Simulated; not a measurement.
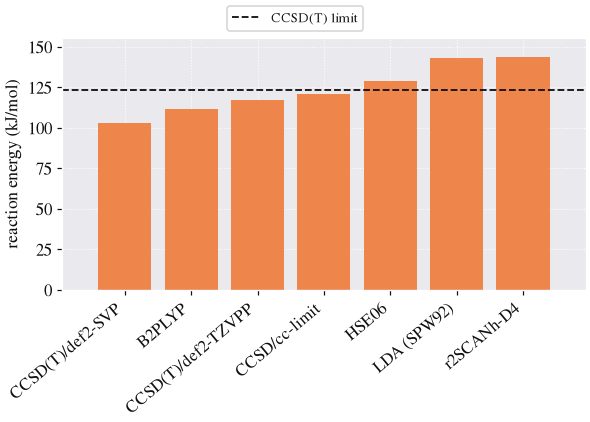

Electronic reaction energy of Si₂HCl₃F₂ (F[SiH](F)[Si](Cl)(Cl)Cl) → SiF₂ (F[Si]F) [singlet] + SiHCl₃ (Cl[SiH](Cl)Cl) (SMILES in brackets) at several levels (functionals in def2-TZVPP unless a basis is named), isolated molecules at PBE0-D4 triple-zeta geometries, minima by their frequencies, no zero-point or thermal terms. The line is frozen-core CCSD(T) at the basis limit (MP2 extrapolated from triple and quadruple zeta, plus CCSD(T) less MP2 in a smaller set). B2PLYP holds a correlation term that converges slowly with the basis, so part of the distance to the limit is basis error. No dispersion term is added to B2PLYP and HSE06. The distance of CCSD(T)/def2-SVP and CCSD(T)/def2-TZVPP to the limit includes basis error. The limit lies 5.7 kJ/mol from CCSD(T)/def2-TZVPP, so the line itself is uncertain by a part of that.

> Which level comes closest to the line (CCSD(T) limit), and which misses most?

Closest CCSD/cc-limit (120.8 kJ/mol), against 123.2 kJ/mol; farthest r2SCANh-D4 (144.0 kJ/mol).

> Give the values.

```csv
level,kJ/mol,less CCSD(T) limit
CCSD(T)/def2-SVP,103.3,−19.9
B2PLYP,111.5,−11.7
CCSD(T)/def2-TZVPP,117.5,−5.7
CCSD/cc-limit,120.8,−2.4
HSE06,129.0,5.8
LDA (SPW92),143.2,20.0
r2SCANh-D4,144.0,20.8
CCSD(T) limit,123.2,0.0
```
